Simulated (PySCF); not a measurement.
**Run report: C3H10AsGa, NMR shielding calculation**

System: C3H10AsGa.
Method: GIAO HCTH407/pcseg-1 NMR shielding, non-relativistic, gas phase (PySCF 2.14.0).

The geometry comes from this level: GFN2-xTB. Figures and captions count atoms from 1; the log counts them from 0 in places.

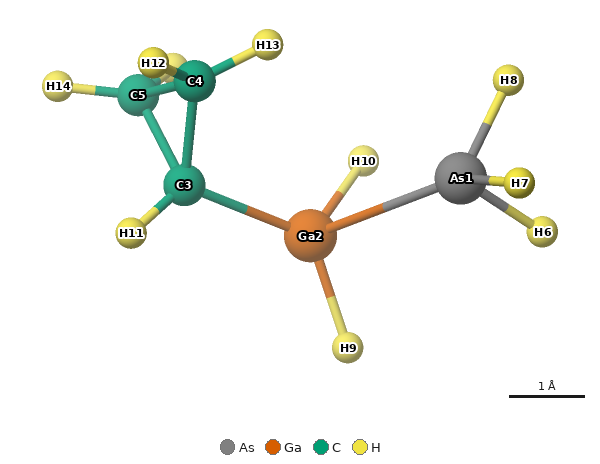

Figure 1. The input geometry (ball-and-stick view, seen at a tilt; atoms are numbered from 1 in the order of the input). Sticks mark near contacts.

**Key numbers**

```csv
quantity,value
outcome,converged
total energy,−4282.784498 hartree
HOMO,−6.22 eV
LUMO,−1.77 eV
dipole moment,2.24 D
"isotropic shielding, As",1908.0 ppm
"isotropic shielding, Ga",1403.3 ppm
"isotropic shielding, C",180.9 to 186.0 ppm
"isotropic shielding, H",25.7 to 31.6 ppm
hardware,"1 CPU thread, shared host"
wall time,22 s
peak memory,0.76 GiB
```

**Remarks**

Settings chosen away from the usual ones: HCTH407/pcseg-1. Spin–orbit coupling is left out, which matters for the heavy atoms.

**The input**
```
{"job": {"kind": "nmr", "xc": "HCTH407", "basis": "pcseg-1", "pop": false}, "charge": 0, "multiplicity": 1}
As     2.365589    -0.431789     0.594911
Ga     0.514744     0.768216    -1.127998
C     -1.145935    -0.327488    -0.883681
C     -1.426185    -0.679610     0.560617
C     -2.250726     0.359649    -0.112883
H      3.511350     0.403856     0.147218
H      3.305515    -1.509506     1.048903
H      2.428497     0.199007     1.947101
H      1.500414     0.728945    -2.357465
H      0.651206     2.024570    -0.174761
H     -1.489063    -1.070016    -1.603769
H     -1.883369    -1.633037     0.787364
H     -0.715551    -0.343168     1.316457
H     -3.279591     0.126076    -0.350869
H     -2.091308     1.392285     0.186943
```

The first line tells a small driver script what to run in PySCF; the rest is the geometry in Å.

Launch command:
```bash
OMP_NUM_THREADS=1 python <driver script> task.json out
```

**Output**
```
coarse grid: 55008 points
cycle   1  E = -4282.7128392689  dE = -1.064e+00  |g| = 4.797e-01  |ddm| = 3.733e+00
cycle   2  E = -4282.5681157005  dE =  1.447e-01  |g| = 8.613e-01  |ddm| = 1.693e+00
cycle   3  E = -4282.7823097474  dE = -2.142e-01  |g| = 7.987e-02  |ddm| = 1.140e+00
cycle   4  E = -4282.7843054463  dE = -1.996e-03  |g| = 3.176e-02  |ddm| = 1.585e-01
cycle   5  E = -4282.7845612729  dE = -2.558e-04  |g| = 1.240e-02  |ddm| = 4.710e-02
cycle   6  E = -4282.7846005713  dE = -3.930e-05  |g| = 2.534e-03  |ddm| = 1.575e-02
cycle   7  E = -4282.7846027410  dE = -2.170e-06  |g| = 5.049e-04  |ddm| = 4.173e-03
final grid: 113712 points
cycle   8  E = -4282.7844978829  dE = -5.719e-08  |g| = 7.052e-04  |ddm| = 3.445e-03
cycle   9  E = -4282.7844976829  dE =  2.000e-07  |g| = 1.045e-03  |ddm| = 2.709e-03
cycle  10  E = -4282.7844980748  dE = -3.918e-07  |g| = 1.378e-04  |ddm| = 1.594e-03
cycle  11  E = -4282.7844980806  dE = -5.810e-09  |g| = 1.454e-05  |ddm| = 1.701e-04
cycle  12  E = -4282.7844980806  dE = -5.093e-11  |g| = 3.911e-06  |ddm| = 2.734e-05
```

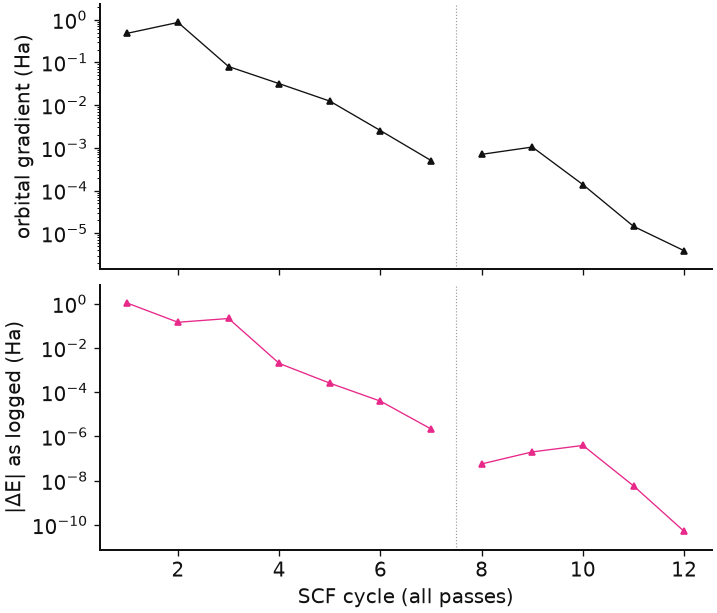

Figure 2. Convergence of the self-consistent field: orbital gradient and size of the energy change against the SCF cycle. The dotted line marks the change from a coarse to the final integration grid. The first 7 cycles use a coarse grid, the final grid takes over at cycle 8, and the field converges after 12 cycles in all.

```
converged SCF energy = -4282.7844980806

GIAO shielding tensors (ppm)
atom      isotropic    diamagn.    paramagn.     s11        s22        s33       span
  0 As    1907.970    2877.453    -969.483   1852.348   1911.803   1959.760    107.412
  1 Ga    1403.335    2637.913   -1234.578   1248.927   1466.557   1494.519    245.592
  2 C      185.965     246.646     -60.681    144.137    185.336    228.421     84.284
  3 C      181.781     248.812     -67.031    150.538    176.833    217.972     67.434
  4 C      180.930     253.296     -72.366    151.295    176.788    214.708     63.413
  5 H       29.496      28.420       1.076     22.064     24.139     42.285     20.220
  6 H       28.991      27.844       1.147     21.688     22.478     42.806     21.118
  7 H       29.247      29.327      -0.080     22.122     23.648     41.970     19.847
  8 H       25.708      28.184      -2.476     18.346     22.490     36.289     17.944
  9 H       26.683      29.715      -3.032     20.421     24.451     35.176     14.755
 10 H       31.509      30.858       0.651     24.813     27.646     42.068     17.256
 11 H       30.921      30.422       0.498     25.115     26.940     40.707     15.592
 12 H       31.579      32.628      -1.050     25.122     30.281     39.333     14.210
 13 H       30.934      29.999       0.936     24.883     26.677     41.242     16.359
 14 H       31.059      31.755      -0.695     24.234     30.035     38.909     14.675
```

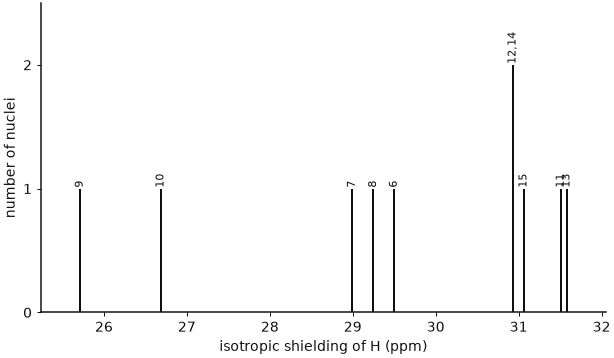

Figure 3. Isotropic shieldings of the hydrogen nuclei in this fixed geometry, labelled by atom number; shielding grows to the right, so chemical shift grows to the left. The least shielded is H9 (25.7 ppm), the most shielded H13 (31.6 ppm).

Hardware: one thread of Arm Neoverse V2. The machine was shared with other jobs.
